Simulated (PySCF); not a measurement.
Coordinates of AsF₅, singlet (Å):

```xyz
6

As     0.0000     0.0000     0.0000
F      0.0000     0.0021     1.6926
F      1.7120     0.0000     0.0000
F      0.0000     1.4648    -0.8481
F     -1.7120     0.0000     0.0000
F      0.0000    -1.4669    -0.8445
```

Unscaled harmonic wavenumbers and double-harmonic intensities, PBE0/def2-SVP with PySCF 2.14.0, isolated molecule. The structure is the lowest point that the starts tried gave, with the shape that electron-pair counting expects. Degenerate modes count as one line, with their intensities summed. Lorentzian lines of 5 cm⁻¹ full width. Close modes add up in the curve.

> Predict the infrared spectrum.

The most intense lines (point group D3h) lie at 811.4 cm⁻¹ (230.6 km/mol, e'), 801.4 cm⁻¹ (152.4 km/mol, a2'') and 352.9 cm⁻¹ (99.6 km/mol, e'). It has no imaginary mode, so it is a minimum.

```tsv
cm⁻¹	km/mol	symmetry
113.0	1.9	e' (×2)
352.9	99.6	e' (×2)
369.0	0.0	e'' (×2)
387.0	60.4	a2''
662.0	0.0	a1'
722.2	0.0	a1'
801.4	152.4	a2''
811.4	230.6	e' (×2)
```

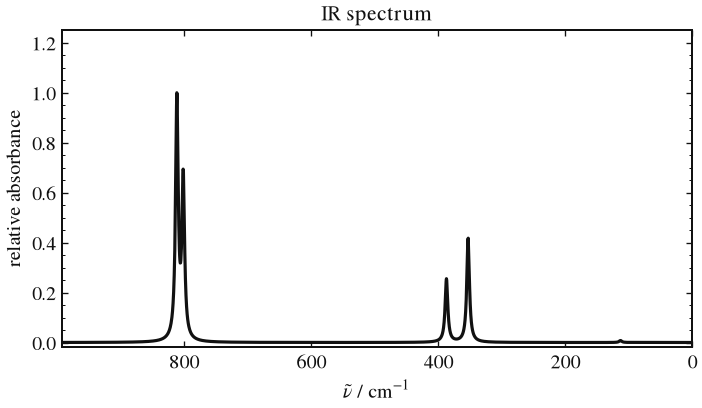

Caveats: no scalar relativity; double-zeta basis on some or all atoms.

Run time: one of the runs behind this, made with PySCF (6 atoms in its input), took 44 s on 2 threads of Arm Neoverse V2. The host was shared with other jobs.
